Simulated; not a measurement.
## Run report: TiH (charge +1), geometry relaxation

TiH, charge +1, multiplicity 5, computed with UKS PBE0-D4/def2-TZVPP.

Figures and captions count atoms from 1; the log counts them from 0 in places.

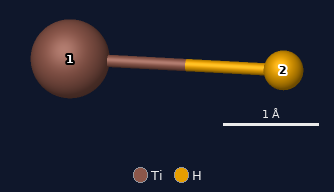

The structure as given in the input (ball-and-stick view, seen at a tilt; atoms are numbered from 1 in the order of the input). Sticks mark near contacts. Bond lengths as drawn: H–Ti 2.30 Å.

### Summary

| quantity | value |
| --- | --- |
| outcome | converged |
| total energy | −23114.0972 eV |
| mean-field energy | −23114.0766 eV |
| ⟨S²⟩ | 6.001 |
| SCF solution under orbital rotations | stable |
| largest force (length of the vector) at the end | 0.001 eV/Å |
| hardware | 2 threads of Arm Neoverse V1, 24 GiB of memory available, shared host |
| wall time | 32 s (CPU time 62 s) |
| peak memory | 0.18 GiB |

### The input
```yaml
crystal:
  periodic: [false, false, false]
  atoms:
    - { symbol: Ti, position_ang: [0.0, -2.0e-08, -0.3740797] }
    - { symbol: H, position_ang: [0.0, 2.0e-08, 1.9260697] }
magnetization:
  spin_polarized: true
  initial_magnetization: 4
total_charge: 1
basis:
  gaussian: { orbitals: def2-TZVPP }
hamiltonian:
  xc: pbe0
  dispersion: d4
relax:
  f_tol: 0.002
  max_steps: 150
```

Run as:
```bash
dft run input.yaml --threads 2 --pin off --max-ram 5120MiB --backend cpu --events-out ev --progress --plain --runs-dir out
```

### Output
```
The last accepted step is kept in [file] (removed where the run ends without a failure and the disk answers)
Engine: dft, aarch64-unknown-linux-gnu
Functional definition: PBE0
  parameter a = 0.25
  parameter kappa = 0.804
  parameter beta = 0.06672455060314922
  exchange = (1 - a)*pbe_x(kappa = kappa, mu = beta*pi^2/3) + a*exact_x
  correlation = pbe_c(beta = beta)
571 factors; their error is unknown
mean field evaluation 1: about -23105.5139 eV, gradient 4.9e1 eV
mean field evaluation 2: about -23080.9611 eV, gradient 8.1e1 eV
mean field evaluation 4: about -23113.9328 eV, gradient 1.2e0 eV
mean field evaluation 8: about -23114.0700 eV, gradient 5.9e-2 eV
mean field evaluation 16: about -23114.0700 eV, gradient 1.0e-3 eV
mean field evaluation 32: about -23114.0708 eV, gradient 4.8e-2 eV
mean field evaluation 64: about -23114.0130 eV, gradient 2.9e0 eV
mean field -23114.07216269 eV, -849.4264846981 hartree, gradient 6.5e-6 eV, S^2 6.000636; 7 other end points of the search recorded, 0 dependent functions left out
the calculation of the forces begins
reference -23114.07219995 eV, -849.4264860674 hartree; 13, 9 occupied and 65, 69 virtual orbitals, 571 factors
relax step   1: F+E_penalty+E_count = -23114.09281291 eV  Δ(F+E_penalty+E_count) = +0.000e0 eV  max|allowed force component| = 9.380e-2 eV/Å  Δτ_max = 0.0000 Å  (305 SCF iters, accepted)
these checks for a lower state are left out or cut short: starts, cluster_reference, orbital_swaps, neighbouring_geometries, increment
571 factors; their error is unknown
mean field evaluation 96: about -23114.0750 eV, gradient 1.2e-8 eV
mean field -23114.07498630 eV, -849.4265884637 hartree, gradient 1.2e-8 eV, S^2 6.000631; 0 other end points of the search recorded, 0 dependent functions left out
the calculation of the forces begins
reference -23114.07502353 eV, -849.4265898321 hartree; 13, 9 occupied and 65, 69 virtual orbitals, 571 factors
relax step   2: F+E_penalty+E_count = -23114.09564337 eV  Δ(F+E_penalty+E_count) = -2.830e-3 eV  max|allowed force component| = 5.908e-2 eV/Å  Δτ_max = 0.0184 Å  (181 SCF iters, accepted)
these checks for a lower state are left out or cut short: starts, cluster_reference, orbital_swaps, neighbouring_geometries, increment
571 factors; their error is unknown
mean field -23114.07654323 eV, -849.4266456798 hartree, gradient 2.6e-9 eV, S^2 6.000621; 0 other end points of the search recorded, 0 dependent functions left out
the calculation of the forces begins
reference -23114.07658039 eV, -849.4266470453 hartree; 13, 9 occupied and 65, 69 virtual orbitals, 571 factors
relax step   3: F+E_penalty+E_count = -23114.09710359 eV  Δ(F+E_penalty+E_count) = -1.460e-3 eV  max|allowed force component| = 1.630e-2 eV/Å  Δτ_max = 0.0313 Å  (154 SCF iters, accepted)
these checks for a lower state are left out or cut short: starts, cluster_reference, orbital_swaps, neighbouring_geometries, increment
571 factors; their error is unknown
mean field evaluation 128: about -23114.0766 eV, gradient 1.2e-5 eV
mean field -23114.07660635 eV, -849.4266479994 hartree, gradient 3.8e-9 eV, S^2 6.000623; 0 other end points of the search recorded, 0 dependent functions left out
the calculation of the forces begins
reference -23114.07664352 eV, -849.4266493656 hartree; 13, 9 occupied and 65, 69 virtual orbitals, 571 factors
relax step   4: F+E_penalty+E_count = -23114.09719963 eV  Δ(F+E_penalty+E_count) = -9.605e-5 eV  max|allowed force component| = 1.150e-3 eV/Å  Δτ_max = 0.0055 Å  (145 SCF iters, accepted)
571 factors; their error is unknown
mean field evaluation 160: about -23114.0761 eV, gradient 2.0e-5 eV
mean field evaluation 192: about -23114.0586 eV, gradient 1.0e0 eV
```

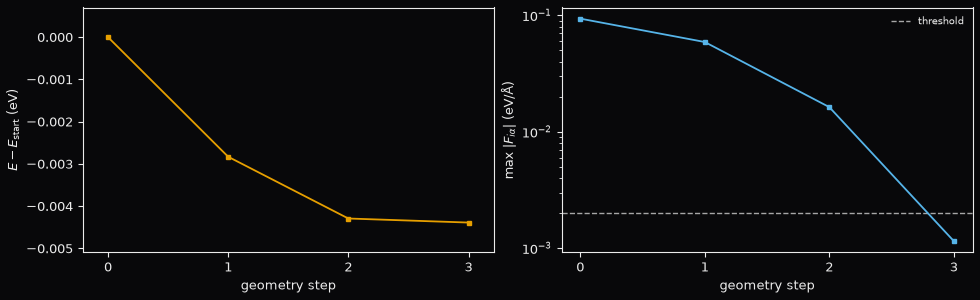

Progress of the relaxation, step by step (the first geometry is step 0 here and step 1 in the log).

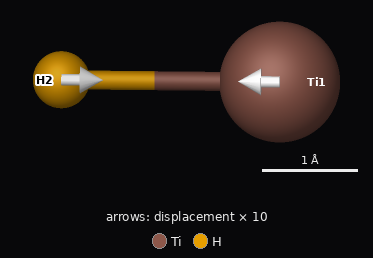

The starting structure with the displacements as white arrows, magnified 10 times (ball-and-stick view, seen at a tilt). The two geometries are laid on each other by the best rigid fit. The largest moves after the best rigid fit, 0.044 Å, are those of Ti1 and H2. By element the largest moves are Ti 0.044 Å, H 0.044 Å. Among the contacts that change: Ti1–H2 2.300 → 2.212 Å. After 3 geometry steps the energy has fallen by 0.004 eV. Largest force component: 0.094 eV/Å at the start, 0.0011 eV/Å at the end. (Atoms are counted from 1 in the order of the input.)

```
mean field -23114.07660635 eV, -849.4266479994 hartree, gradient 3.8e-9 eV, S^2 6.000623; 8 other end points of the search recorded, 0 dependent functions left out
the calculation of the forces begins
reference -23114.07664352 eV, -849.4266493656 hartree; 13, 9 occupied and 65, 69 virtual orbitals, 571 factors
Total energy: -23114.09723681 eV, -849.4274061549 hartree
Atom 0 at     0.000000    -0.000000    -0.329947 Å, force    -0.000000     0.000000    -0.001150 eV/Å
Atom 1 at    -0.000000     0.000000     1.881937 Å, force     0.000000    -0.000000     0.001150 eV/Å
Dipole moment:    -0.006100    -0.000030     0.026260 e Å
```

### Trajectory as extended XYZ (Å, eV, eV/Å), 4 frames, from step=1 to step=4
```
2
Properties=species:S:1:pos:R:3:forces:R:3 step=1 energy=-23114.09281
Ti    0.0000    0.0000   -0.3741    0.0000   0.0000   0.0938
H     0.0000    0.0000    1.9261    0.0000   0.0000  -0.0938
2
Properties=species:S:1:pos:R:3:forces:R:3 step=2 energy=-23114.09564
Ti    0.0000    0.0000   -0.3557    0.0000   0.0000   0.0591
H     0.0000    0.0000    1.9077    0.0000   0.0000  -0.0591
2
Properties=species:S:1:pos:R:3:forces:R:3 step=3 energy=-23114.09710
Ti    0.0000    0.0000   -0.3244    0.0000   0.0000  -0.0163
H     0.0000    0.0000    1.8764    0.0000   0.0000   0.0163
2
Properties=species:S:1:pos:R:3:forces:R:3 step=4 energy=-23114.09720
Ti    0.0000    0.0000   -0.3299    0.0000   0.0000  -0.0011
H     0.0000    0.0000    1.8819    0.0000   0.0000   0.0011
```
